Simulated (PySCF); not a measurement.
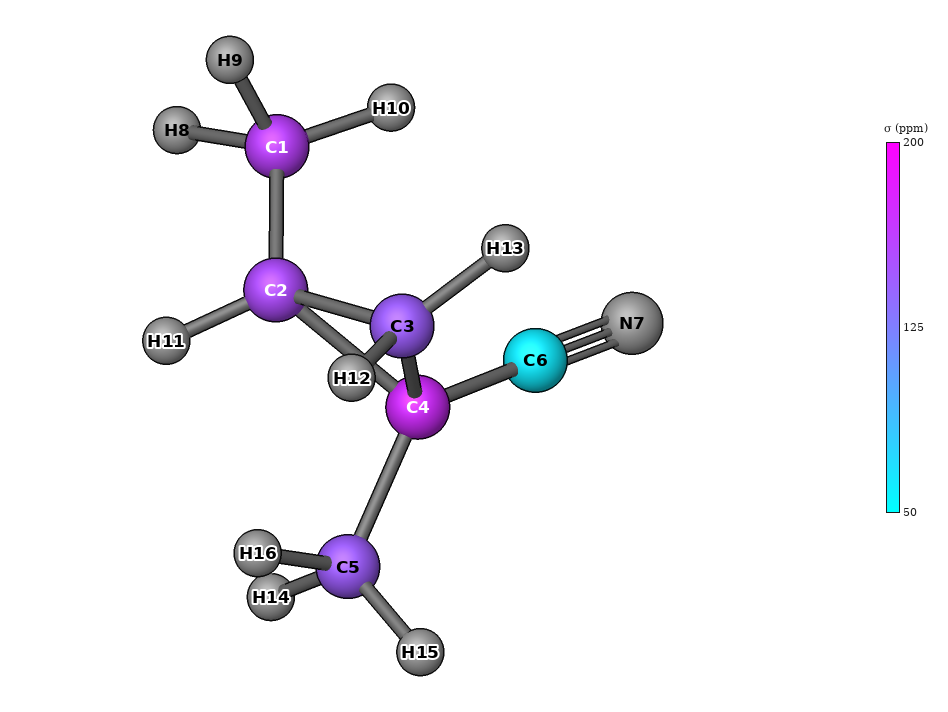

Atoms are coloured by their isotropic NMR shieldings (C only, the others grey). Geometry: a frame of a GFN2-xTB molecular-dynamics simulation, not a minimum. Method: GIAO PBE0/pcSseg-1 NMR shielding, non-relativistic, gas phase (PySCF 2.14.0).

Which C atom is the most shielded (lowest chemical shift)?

Answer. C4 (173.5 ppm).

Which C atom is the least shielded (highest chemical shift)?

Answer. C6 (61.7 ppm).

How wide is the range of C shifts?

Answer. 111.8 ppm.

List the isotropic NMR shieldings of the C atoms.

```tsv
atom	σ (ppm)
C1	160.9
C2	154.2
C3	143.3
C4	173.5
C5	144.3
C6	61.7
```

Cost: the PBE0/pcSseg-1 NMR shielding run behind this (16 atoms in its input) needed 58 s on one thread (processor not recorded).
